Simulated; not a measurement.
# How Ni(110) screens a field, part 2 of 3

Where does the screening charge of Ni(110) sit?

Plane-wave DFT, PBE, built-in PAW.

So far. Step 4 (Single point, field -0.05 V/Å): The dipole is -0.0223 e·Å. Step 5 (Atoms held, field 0.1 V/Å): The dipole is 0.0446 e·Å.

**6. Single point, field -0.1 V/Å**

File input.yaml:

```yaml
crystal:
  lattice:
    - [3.52, 0.0, 0.0]
    - [0.0, 2.4890158698, 0.0]
    - [0.0, 0.0, 24.2225396744]
  atoms:
    - { symbol: Ni, position: [0.5, 0.5, 0.3715547635], spin: 0.7 }
    - { symbol: Ni, position: [0.0, 0.0, 0.4229328581], spin: 0.7 }
    - { symbol: Ni, position: [0.5, 0.5, 0.4743109527], spin: 0.7 }
    - { symbol: Ni, position: [0.0, 0.0, 0.5256890473], spin: 0.7 }
    - { symbol: Ni, position: [0.5, 0.5, 0.5770671419], spin: 0.7 }
    - { symbol: Ni, position: [0.0, 0.0, 0.6284452365], spin: 0.7 }
magnetization:
  spin_polarized: true
kpoints:
  mp_grid: { grid: [14, 20, 1] }
hamiltonian:
  xc: pbe
scf:
  occupations: { method: fermi_dirac, width: 0.1 }
  convergence: { dr2_threshold: 1.0e-10 }
efield:
  axis: 3
  dipole_correction: true
  ramp_position: 0.97
  ramp_width: 0.06
  amplitude: -0.1
output:
  forces: true
  write_potential: true
  write_density: true
  volumetric_format: npy
```

Command:

```
> dft run input.yaml --threads 4 --pin off --max-ram 6144MiB --backend cpu --events-out ev --progress --plain --runs-dir out
```

Numbers of over 12 decimals in the logs are rounded to 6 here.

Output:

```text
[...]
Crystal: 6 atoms, lattice volume = 212.222 Å³
Basis set: ecut = 420 eV, 4127 PW (Γ), exchange–correlation on 48×36×324 points (8 copies of the dense FFT grid, shifted against one another)
Bands: 68, of which v1, the nominal top of the filled ones, is band 54 counted from 1 (53 counted from 0)
Symmetry: 4 space group operations
k-points: 88 of 280
[...]
k-point 1 ↑: bands = [... 50 lower, 1.5813, 1.6796, 1.6952, 1.7133, 1.9078, 1.9387, 1.9939, 2.7854, ... 10 higher]
  k-point 2 ↑: bands = [... 50 lower, 1.6131, 1.6347, 1.6655, 1.7241, 1.8781, 1.9076, 2.0079, 2.9142, ... 10 higher]
  k-point 87 ↓: bands = [... 50 lower, 2.7855, 2.7857, 2.8868, 2.8882, 3.5839, 3.5842, 5.8891, 5.8903, ... 10 higher]
[key lines of the parts left out:]
SCF converged after 21 iterations
Magnetization: 4.0855 μB (56.0427 up, 51.9573 down)
Free energy (F): -35035.919642 eV
Fermi energy:    2.550716 eV
Dipole field:    D = -0.038053 V/Å  (p = -0.044629 e·Å, saw-weighted, corrected)
```

It took 5 min on 4 threads of Arm Neoverse N1, shared host; peak memory 1.8 GiB; 20 min of CPU time.

The dipole is -0.0446 e·Å.

**7. Single point, field 0.2 V/Å**

input.yaml: that of step 6 with these lines changed.

```diff
@@ -26,3 +26,3 @@
   ramp_width: 0.06
-  amplitude: -0.1
+  amplitude: 0.2
 output:
```

Output:

```text
[...]
Crystal: 6 atoms, lattice volume = 212.222 Å³
Basis set: ecut = 420 eV, 4127 PW (Γ), exchange–correlation on 48×36×324 points (8 copies of the dense FFT grid, shifted against one another)
Bands: 68, of which v1, the nominal top of the filled ones, is band 54 counted from 1 (53 counted from 0)
Symmetry: 4 space group operations
k-points: 88 of 280
[...]
k-point 1 ↑: bands = [... 50 lower, 1.5788, 1.6770, 1.6927, 1.7108, 1.9053, 1.9362, 1.9914, 2.7826, ... 10 higher]
  k-point 2 ↑: bands = [... 50 lower, 1.6106, 1.6322, 1.6630, 1.7216, 1.8756, 1.9051, 2.0054, 2.9112, ... 10 higher]
  k-point 87 ↓: bands = [... 50 lower, 2.7829, 2.7833, 2.8836, 2.8864, 3.5813, 3.5820, 5.8862, 5.8885, ... 10 higher]
[key lines of the parts left out:]
SCF converged after 22 iterations
Magnetization: 4.0855 μB (56.0427 up, 51.9573 down)
Free energy (F): -35035.926337 eV
Fermi energy:    2.548239 eV
Dipole field:    D = 0.076118 V/Å  (p = 0.089272 e·Å, saw-weighted, corrected)
```

Run time: 5.6 min. Hardware: 4 threads; peak memory 1.8 GiB.

The dipole is 0.0893 e·Å.

**8. Atoms held, field -0.2 V/Å**

input.yaml: that of step 7 with these lines changed.

```diff
@@ -26,3 +26,3 @@
   ramp_width: 0.06
-  amplitude: 0.2
+  amplitude: -0.2
 output:
```

Output:

```text
[...]
Crystal: 6 atoms, lattice volume = 212.222 Å³
Basis set: ecut = 420 eV, 4127 PW (Γ), exchange–correlation on 48×36×324 points (8 copies of the dense FFT grid, shifted against one another)
Bands: 68, of which v1, the nominal top of the filled ones, is band 54 counted from 1 (53 counted from 0)
Symmetry: 4 space group operations
k-points: 88 of 280
[...]
k-point 1 ↑: bands = [... 50 lower, 1.5788, 1.6770, 1.6927, 1.7108, 1.9053, 1.9362, 1.9914, 2.7826, ... 10 higher]
  k-point 2 ↑: bands = [... 50 lower, 1.6106, 1.6322, 1.6630, 1.7216, 1.8756, 1.9051, 2.0054, 2.9112, ... 10 higher]
  k-point 87 ↓: bands = [... 50 lower, 2.7829, 2.7833, 2.8836, 2.8864, 3.5813, 3.5820, 5.8862, 5.8885, ... 10 higher]
[key lines of the parts left out:]
SCF converged after 21 iterations
Magnetization: 4.0855 μB (56.0427 up, 51.9573 down)
Free energy (F): -35035.926337 eV
Fermi energy:    2.548239 eV
Dipole field:    D = -0.076115 V/Å  (p = -0.089268 e·Å, saw-weighted, corrected)
```

It took 5.4 min on 4 threads; peak memory 1.8 GiB; 21 min of CPU time.

The dipole is -0.0893 e·Å.

**9. Single point, field 0.4 V/Å**

input.yaml: that of step 8 with these lines changed.

```diff
@@ -26,3 +26,3 @@
   ramp_width: 0.06
-  amplitude: -0.2
+  amplitude: 0.4
 output:
@@ -32 +32,2 @@
   volumetric_format: npy
+  elf: true
```

Output:

```text
[...]
Crystal: 6 atoms, lattice volume = 212.222 Å³
Basis set: ecut = 420 eV, 4127 PW (Γ), exchange–correlation on 48×36×324 points (8 copies of the dense FFT grid, shifted against one another)
Bands: 68, of which v1, the nominal top of the filled ones, is band 54 counted from 1 (53 counted from 0)
Symmetry: 4 space group operations
k-points: 88 of 280
[...]
k-point 1 ↑: bands = [... 50 lower, 1.5686, 1.6668, 1.6825, 1.7006, 1.8951, 1.9260, 1.9813, 2.7707, ... 10 higher]
  k-point 2 ↑: bands = [... 50 lower, 1.6003, 1.6221, 1.6527, 1.7114, 1.8653, 1.8950, 1.9952, 2.8993, ... 10 higher]
  k-point 87 ↓: bands = [... 50 lower, 2.7727, 2.7733, 2.8722, 2.8779, 3.5711, 3.5726, 5.8753, 5.8799, ... 10 higher]
[key lines of the parts left out:]
SCF converged after 21 iterations
Magnetization: 4.0855 μB (56.0427 up, 51.9573 down)
Free energy (F): -35035.953132 eV
Fermi energy:    2.538143 eV
Dipole field:    D = 0.152389 V/Å  (p = 0.178724 e·Å, saw-weighted, corrected)
```

Run time: 5 min. Hardware: 4 threads; peak memory 1.8 GiB.

Running mean over 1.245 Å of the planar mean, with the applied field; the ramp of the sawtooth is left out. Table of electron's electrostatic potential energy less the Fermi level by z:

```csv
z (Å),electron's electrostatic potential energy less the Fermi level (eV)
3,2.69
4,3.09
5,3.48
6,3.86
7,3.98
8,0.804
9,-8.98
10,-10.3
11,-10.4
12,-10.4
13,-10.4
14,-10.3
15,-9.71
16,-1.45
17,4.22
18,4.97
19,5.40
20,5.80
21,6.20
```

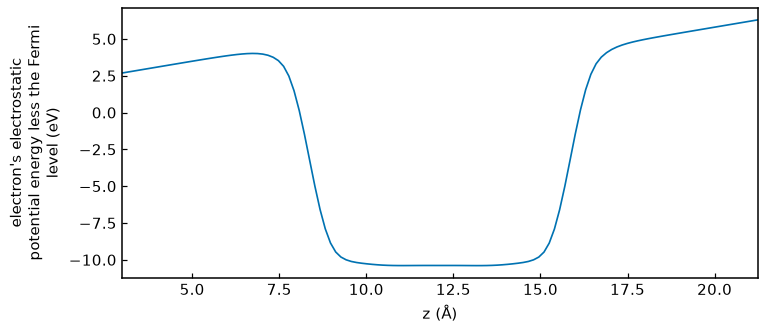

Electron's electrostatic potential energy less the Fermi level against z.

The dipole is 0.179 e·Å.

**10. The response**

This step: plane-wave DFT, PBE, built-in PAW; screening of a field by a metal slab.

The dipoles give the slope, and the difference of two potentials shows where the field is screened.

This step gave:

```
equivalent conductor thickness p/(ε₀AE)      : 9.216 Å
distance between the outer atoms             : 6.223 Å
image plane, upper face                      : 1.491 Å
induced electrons on the upper face over ε₀E : -1.001
image plane, lower face                      : 1.491 Å
induced electrons on the lower face over ε₀E : 1.001
```

Table of dipole of the cell by applied field:

```csv
applied field (V/Å),dipole of the cell (e·Å)
-0.200,-0.0893
-0.100,-0.0446
-0.050,-0.0223
0.000,1.4e-6
0.050,0.0223
0.100,0.0446
0.200,0.0893
0.400,0.179
```

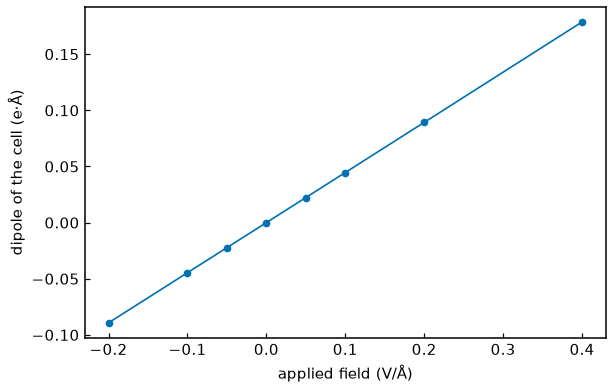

Dipole of the cell, plotted against applied field.

The total moment stays at 4.09 μB for applied field from -0.2 to 0.4 V/Å.

Local field over the applied field, running mean. From the potentials at -0.05 and 0.05 V/Å; running mean over 1.245 Å. Local field over applied field against z:

```csv
z (Å),local field over applied field
5,0.994
6,0.960
7,0.788
8,0.284
9,-0.0260
10,0.00483
11,-0.00108
12,-0.00235
13,-0.00255
14,0.00628
15,-0.0226
16,0.165
17,0.706
18,0.940
19,0.990
20,0.999
```

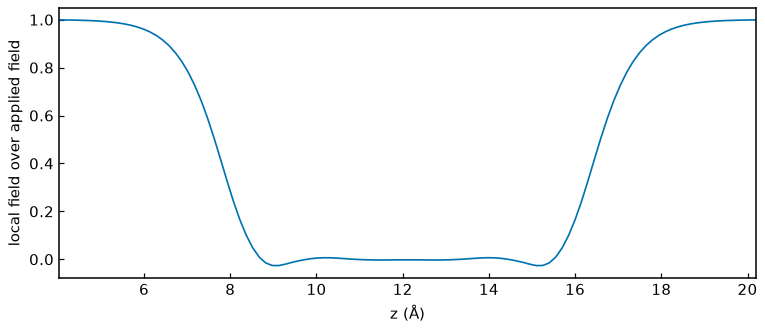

Local field over applied field, plotted against z.

The induced electron density oscillates, so the rows of the table below give means over windows of 1 Å about each position, cut where the curve ends. Its maxima inside the range that stand out by 2 % of the span (Å: e/Å³ per V/Å): 8.1: 0.00408, 9.0: -1.0e-5, 10.9: 1.4e-4, 12.4: 9.0e-5, 15.0: 5.7e-4, 15.4: 5.8e-4. Its minima: 8.8: -5.8e-4, 9.3: -5.7e-4, 11.8: -9.0e-5, 13.3: -1.4e-4, 15.3: 1.0e-5, 16.1: -0.00408.

Electrons, planar mean, per unit field. Induced electron density against z; means over each step:

```csv
z (Å),induced electron density (e/Å³ per V/Å)
5,6.3e-5
6,3.7e-4
7,0.00173
8,0.00349
9,-9.8e-5
10,-6.0e-5
11,4.9e-5
12,-3.5e-6
13,-3.0e-5
14,-1.5e-5
15,3.0e-4
16,-0.00288
17,-0.00228
18,-5.3e-4
19,-9.5e-5
20,-1.8e-5
```

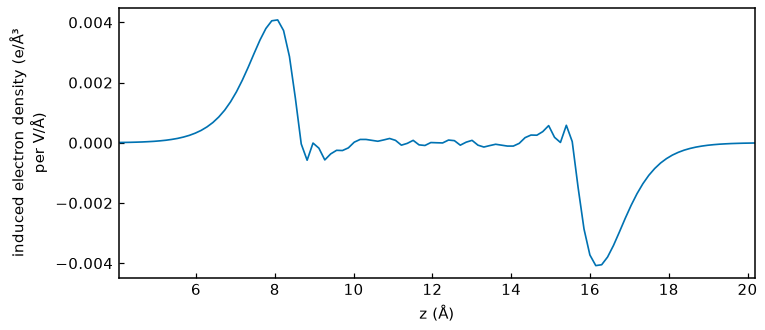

Induced electron density against z.

By hand: between -0.05 and 0.05 V/Å the dipole changes by 0.04462 e·Å, a slope of 0.4462 e·Å²/V. A perfect conductor of thickness t has p = ε₀AEt, so t = 180.95 × 0.4462 / 8.761 = 9.22 Å (e/ε₀ = 180.95 V·Å, A in Å²). Less the 6.22 Å between the outer atoms, and halved, that puts each image plane 1.50 Å out.

The induced dipole is that of a conductor 9.22 Å thick.

(Part 2 of 3 ends here.)

[Logs are printed without paths, hosts, clocks, repeated set-up lines and the standing remarks that a program may print on its own settings, such as how far it seeks lower states.]

[Hosts, paths, dates, database ids (printed as entryN), source tags and the programs' standing remarks are cut or masked in the printed files.]

[Maps of the electrostatic potential energy from the program leave out the sawtooth potential of an applied field or a dipole correction, so their vacuum need not be flat; planar profiles and work functions include it.]
